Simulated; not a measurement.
## Run report: C2H5FSi, nudged elastic band

C2H5FSi, SMILES CC[Si]F, computed with RKS PBE0-D4/def2-SVP.

It belongs to a series of runs on one base structure; here: band between the two ends. Figures and captions count atoms from 1; the log counts them from 0 in places.

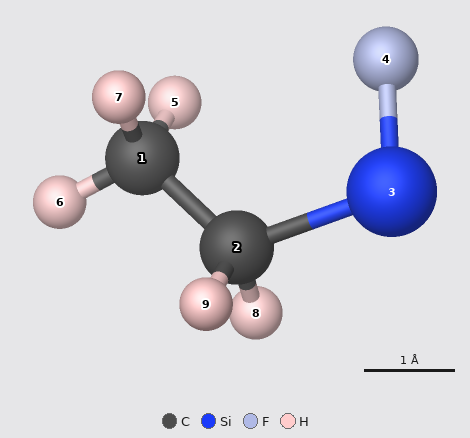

Fig. 1: The starting structure (ball-and-stick view, seen at a tilt; atoms are numbered from 1 in the order of the input). Bond lengths as drawn: C–C 1.52 Å, C–H 1.10 to 1.11 Å, C–Si 1.90 Å and F–Si 1.65 Å.

Input:
```yaml
crystal:
  periodic: [false, false, false]
  atoms:
    - { symbol: C, position_ang: [-0.383783, 0.800891, -0.299016] }
    - { symbol: C, position_ang: [0.088809, -0.248141, 0.699856] }
    - { symbol: Si, position_ang: [1.183693, -1.677763, 0.089701] }
    - { symbol: F, position_ang: [0.890966, -1.565667, -1.526381] }
    - { symbol: H, position_ang: [-0.876985, 0.332876, -1.163288] }
    - { symbol: H, position_ang: [-1.092584, 1.512603, 0.152415] }
    - { symbol: H, position_ang: [0.460957, 1.386218, -0.694143] }
    - { symbol: H, position_ang: [-0.774927, -0.790189, 1.147269] }
    - { symbol: H, position_ang: [0.592354, 0.202771, 1.576587] }
basis:
  gaussian: { orbitals: def2-SVP }
hamiltonian:
  xc: pbe0
  dispersion: d4
neb:
  order_check: false
  images: 5
  f_tol: 0.05
  max_iterations: 60
  initial_path: idpp
  final_atoms:
    - { symbol: C, position_ang: [-0.50403154, 1.02406658, -0.25129518] }
    - { symbol: C, position_ang: [0.06434696, -0.27165321, 0.31581978] }
    - { symbol: Si, position_ang: [1.05800555, -1.34481172, -0.90150154] }
    - { symbol: F, position_ang: [1.43670902, -2.56303911, 0.13614799] }
    - { symbol: H, position_ang: [-1.19056677, 0.83455547, -1.09246042] }
    - { symbol: H, position_ang: [-1.06693036, 1.59584047, 0.50275719] }
    - { symbol: H, position_ang: [0.2908726, 1.68585124, -0.63202922] }
    - { symbol: H, position_ang: [-0.73240979, -0.92429634, 0.7256503] }
    - { symbol: H, position_ang: [0.73250433, -0.08291437, 1.1799111] }
```

Machine: 1 thread of an x86-64 CPU, shared host.

Command:
```bash
dft run input.yaml --threads 1 --pin off --max-ram 2048MiB --backend cpu --events-out ev --progress --plain --runs-dir out
```

What the program printed:
```
Engine: dft, x86_64-unknown-linux-gnu
Functional definition: PBE0
  parameter a = 0.25
  parameter kappa = 0.804
  parameter beta = 0.06672455060314922
  exchange = (1 - a)*pbe_x(kappa = kappa, mu = beta*pi^2/3) + a*exact_x
  correlation = pbe_c(beta = beta)
913 factors; integrals over basis functions are off by at most 4.2e-4 eV
mean field evaluation 1: about -12728.6266 eV, gradient 5.5e1 eV
mean field evaluation 2: about -12722.6780 eV, gradient 7.5e1 eV
mean field evaluation 4: about -12735.5173 eV, gradient 4.2e0 eV
mean field evaluation 8: about -12735.5614 eV, gradient 1.5e-1 eV
mean field evaluation 16: about -12735.5615 eV, gradient 9.1e-6 eV
mean field -12735.56147927 eV, -468.0232518894 hartree, gradient 9.1e-6 eV, S^2 0.000000; 0 other end points of the search recorded, 0 dependent functions left out
the calculation of the forces begins
reference -12735.56150410 eV, -468.0232528020 hartree; 20, 20 occupied and 65, 65 virtual orbitals, 913 factors
913 factors; integrals over basis functions are off by at most 3.6e-4 eV
mean field -12735.55084235 eV, -468.0228609901 hartree, gradient 2.4e-5 eV, S^2 0.000000; 0 other end points of the search recorded, 0 dependent functions left out
[... from here on the field's lines of each further geometry are left out, up to the last ...]
NEB iter   1: max|band force component| = 4.443e-1 eV/Å  barrier→ = 0.1110 eV  barrier← = 0.0954 eV  CI = image 3  Δτ_max = 0.1251 Å  (176 SCF iters)
NEB iter   2: max|band force component| = 2.750e-1 eV/Å  barrier→ = 0.0743 eV  barrier← = 0.0587 eV  CI = image 3  Δτ_max = 0.1571 Å  (141 SCF iters)
NEB iter   3: max|band force component| = 1.148e-1 eV/Å  barrier→ = 0.0660 eV  barrier← = 0.0504 eV  CI = image 3  Δτ_max = 0.0316 Å  (141 SCF iters)
NEB iter   4: max|band force component| = 5.859e-2 eV/Å  barrier→ = 0.0650 eV  barrier← = 0.0494 eV  CI = image 3  Δτ_max = 0.0336 Å  (148 SCF iters)
the calculation of the forces begins
reference -12735.53767308 eV, -468.0223770283 hartree; 20, 20 occupied and 65, 65 virtual orbitals, 913 factors
913 factors; integrals over basis functions are off by at most 3.4e-4 eV
mean field -12735.49953654 eV, -468.0209755364 hartree, gradient 8.1e-5 eV, S^2 0.000000; 1 other end points of the search recorded, 0 dependent functions left out
the calculation of the forces begins
reference -12735.49956153 eV, -468.0209764547 hartree; 20, 20 occupied and 65, 65 virtual orbitals, 913 factors
NEB iter   5: max|band force component| = 3.267e-2 eV/Å  barrier→ = 0.0648 eV  barrier← = 0.0492 eV  CI = image 3  Δτ_max = 0.0000 Å  (266 SCF iters)
```

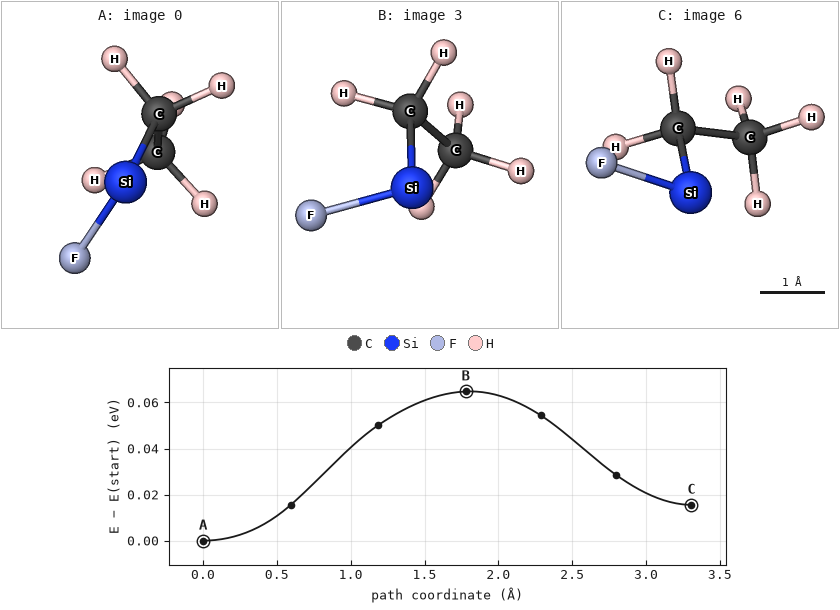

Fig. 2: Images of the last band (counted from 0; ball-and-stick, seen at a tilt) above the energy along the path; the line is a cubic interpolation that uses the forces. The highest image is number 3, 0.065 eV above the start and 0.049 eV above the end (the climbing image); the end lies 0.016 eV above the start. The path is 3.31 Å long. The band converged in 5 iterations.

```
Total energy: -12735.63319906 eV, -468.0258875434 hartree
Atom 0 at    -0.257429     1.010733    -0.201243 Å, force    -0.008676    -0.003833    -0.005925 eV/Å
Atom 1 at     0.006581    -0.312444     0.528399 Å, force     0.012067    -0.001321     0.005493 eV/Å
Atom 2 at     1.394629    -1.297150    -0.334037 Å, force    -0.006126     0.002883     0.005495 eV/Å
Atom 3 at     0.503054    -2.516181    -0.984022 Å, force     0.002179    -0.000007    -0.003246 eV/Å
Atom 4 at    -0.663172     0.844500    -1.212086 Å, force    -0.001506     0.003909    -0.003027 eV/Å
Atom 5 at    -0.986820     1.633677     0.339550 Å, force     0.000975    -0.000045    -0.000991 eV/Å
Atom 6 at     0.659489     1.613985    -0.313427 Å, force     0.000072    -0.005015     0.002886 eV/Å
Atom 7 at    -0.910972    -0.920946     0.598094 Å, force    -0.002400     0.006456    -0.001445 eV/Å
Atom 8 at     0.343139    -0.102576     1.561772 Å, force     0.003414    -0.003027     0.000760 eV/Å
Dipole moment:    -0.094711     0.280167     0.189143 e Å
this run last wrote the band of iteration 5 to [file]
```

The last band as extended XYZ (Å, eV, eV/Å):
```
9
Properties=species:S:1:pos:R:3:forces:R:3 image=0 energy=-12735.69795
C    -0.3838    0.8009   -0.2990    0.0066  -0.0072   0.0009
C     0.0888   -0.2481    0.6999   -0.0038   0.0106  -0.0030
Si    1.1837   -1.6778    0.0897   -0.0025  -0.0032  -0.0032
F     0.8910   -1.5657   -1.5264    0.0016  -0.0010   0.0008
H    -0.8770    0.3329   -1.1633   -0.0028  -0.0022  -0.0033
H    -1.0926    1.5126    0.1524   -0.0027   0.0024   0.0029
H     0.4610    1.3862   -0.6941    0.0003   0.0021   0.0008
H    -0.7749   -0.7902    1.1473    0.0036  -0.0014   0.0001
H     0.5924    0.2028    1.5766   -0.0005   0.0000   0.0039
9
Properties=species:S:1:pos:R:3:forces:R:3 image=1 energy=-12735.68251
C    -0.3206    0.8646   -0.2772   -0.0002  -0.0027  -0.0022
C     0.1036   -0.2516    0.6754   -0.0004  -0.0041   0.0054
Si    1.3064   -1.5688    0.0156   -0.0113  -0.0202   0.0234
F     0.5693   -1.8503   -1.4291    0.0048   0.0371  -0.0307
H    -0.7110    0.4533   -1.2197   -0.0002  -0.0135  -0.0021
H    -1.1022    1.5038    0.1627   -0.0028  -0.0063  -0.0085
H     0.5269    1.5217   -0.5308   -0.0022  -0.0078  -0.0034
H    -0.7790   -0.8672    0.9586    0.0010   0.0112   0.0153
H     0.4951    0.1481    1.6276    0.0113   0.0062   0.0028
9
Properties=species:S:1:pos:R:3:forces:R:3 image=2 energy=-12735.64785
C    -0.2791    0.9287   -0.2402    0.0080  -0.0008  -0.0009
C     0.0589   -0.2901    0.6275   -0.0066  -0.0303   0.0092
Si    1.4089   -1.3799   -0.1634   -0.0334   0.0017   0.0003
F     0.4544   -2.1838   -1.2364    0.0153   0.0269  -0.0207
H    -0.6731    0.6282   -1.2237    0.0048  -0.0169  -0.0003
H    -1.0413    1.5641    0.2376   -0.0020  -0.0039  -0.0082
H     0.6020    1.5680   -0.4177    0.0017  -0.0039  -0.0083
H    -0.8413   -0.9158    0.7728    0.0062   0.0143   0.0155
H     0.3991    0.0342    1.6266    0.0060   0.0130   0.0134
9
Properties=species:S:1:pos:R:3:forces:R:3 image=3 energy=-12735.63317
C    -0.2574    1.0107   -0.2012   -0.0087  -0.0038  -0.0059
C     0.0066   -0.3124    0.5284    0.0121  -0.0013   0.0055
Si    1.3946   -1.2972   -0.3340   -0.0061   0.0029   0.0055
F     0.5031   -2.5162   -0.9840    0.0022   0.0000  -0.0032
H    -0.6632    0.8445   -1.2121   -0.0015   0.0039  -0.0030
H    -0.9868    1.6337    0.3396    0.0010   0.0000  -0.0010
H     0.6595    1.6140   -0.3134    0.0001  -0.0050   0.0029
H    -0.9110   -0.9209    0.5981   -0.0024   0.0065  -0.0014
H     0.3431   -0.1026    1.5618    0.0034  -0.0030   0.0008
9
Properties=species:S:1:pos:R:3:forces:R:3 image=4 energy=-12735.64355
C    -0.2380    1.0792   -0.1674   -0.0015  -0.0042  -0.0024
C    -0.0358   -0.3213    0.4149    0.0006   0.0059  -0.0090
Si    1.3452   -1.2940   -0.4689    0.0058   0.0029  -0.0164
F     0.5695   -2.7222   -0.7151    0.0055  -0.0082   0.0299
H    -0.6328    1.0354   -1.1950   -0.0039   0.0160  -0.0007
H    -0.9497    1.6740    0.4258    0.0029  -0.0010   0.0068
H     0.7057    1.6487   -0.2091   -0.0009   0.0007   0.0051
H    -0.9716   -0.9051    0.4267   -0.0110   0.0026  -0.0076
H     0.2960   -0.2412    1.4712    0.0026  -0.0147  -0.0057
9
Properties=species:S:1:pos:R:3:forces:R:3 image=5 energy=-12735.66939
C    -0.2124    1.1290   -0.1306    0.0022   0.0016  -0.0038
C    -0.0751   -0.3282    0.3004   -0.0035  -0.0076  -0.0085
Si    1.2588   -1.3126   -0.6344    0.0003   0.0034  -0.0198
F     0.6535   -2.8256   -0.4178    0.0080  -0.0019   0.0350
H    -0.5792    1.2083   -1.1666   -0.0027   0.0147   0.0025
H    -0.9171    1.6873    0.5047    0.0034  -0.0020   0.0083
H     0.7527    1.6609   -0.0920   -0.0004   0.0012   0.0040
H    -1.0339   -0.8748    0.2551   -0.0093   0.0042  -0.0088
H     0.2412   -0.3905    1.3643    0.0019  -0.0135  -0.0089
9
Properties=species:S:1:pos:R:3:forces:R:3 image=6 energy=-12735.68239
C    -0.4779    1.0226   -0.3042    0.0014  -0.0004  -0.0025
C     0.0342   -0.2699    0.3210    0.0015  -0.0013  -0.0015
Si    1.1372   -1.3497   -0.7916   -0.0072   0.0088   0.0045
F     1.4163   -2.5621    0.2837    0.0000  -0.0014   0.0021
H    -1.0825    0.8284   -1.2050   -0.0001  -0.0010   0.0011
H    -1.1088    1.5985    0.3905    0.0006  -0.0007  -0.0005
H     0.3496    1.6823   -0.6122    0.0002  -0.0008   0.0010
H    -0.7979   -0.9203    0.6578    0.0022  -0.0015  -0.0020
H     0.6183   -0.0763    1.2430    0.0013  -0.0019  -0.0023
```

Results in brief:

- outcome: converged
- highest image above the start: 0.065 eV
- highest image above the end: 0.049 eV
- wall time: 48 s
- peak memory: 0.18 GiB

Notes:

Whether the highest image is a saddle point, and of what order, was not checked.
